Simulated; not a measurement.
```xyz
8
charge 1, multiplicity 1
C    -0.4098    0.4973   -0.8671
N    -0.2554    0.1815    0.3731
Al    0.8245   -1.1674    1.0846
H     1.3230   -1.5744   -0.5674
H     0.1987   -0.1375   -1.6162
H    -0.8110    0.7667    0.9996
H     1.2083   -1.7718    2.4742
H     0.8721   -0.9903   -1.0640
```

Work out the structure from the coordinates.

The species is CH₅AlN⁺. The point group is Cs. All atoms lie on one plane. Coordination, clear cases only: 1 C bent; 1 N trigonal planar.

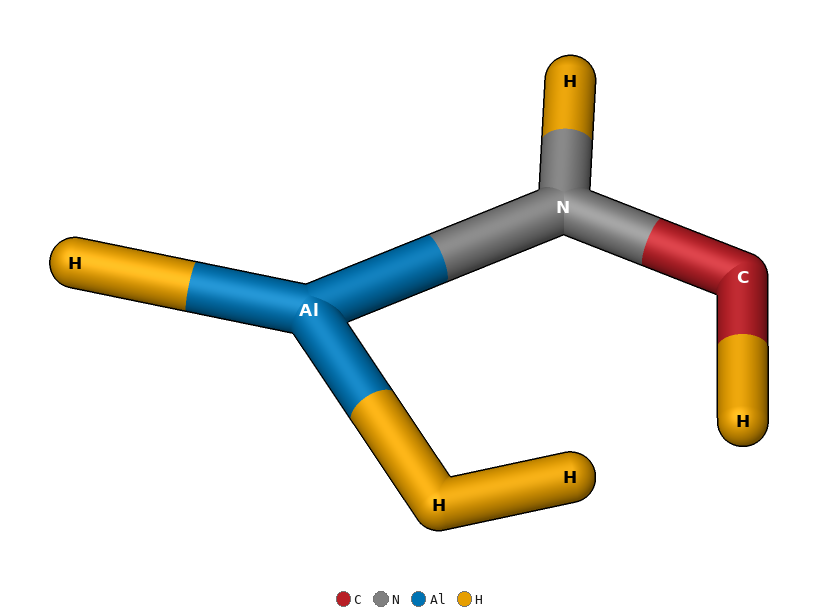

Simulated data, not a measurement (program: the program).

Run time: the B3LYP-D4/def2-TZVPP run behind this (8 atoms in its input) took 2.7 s of wall time on 2 threads of Arm Neoverse V1. The host was shared, so the time is rough. The program was a development build.
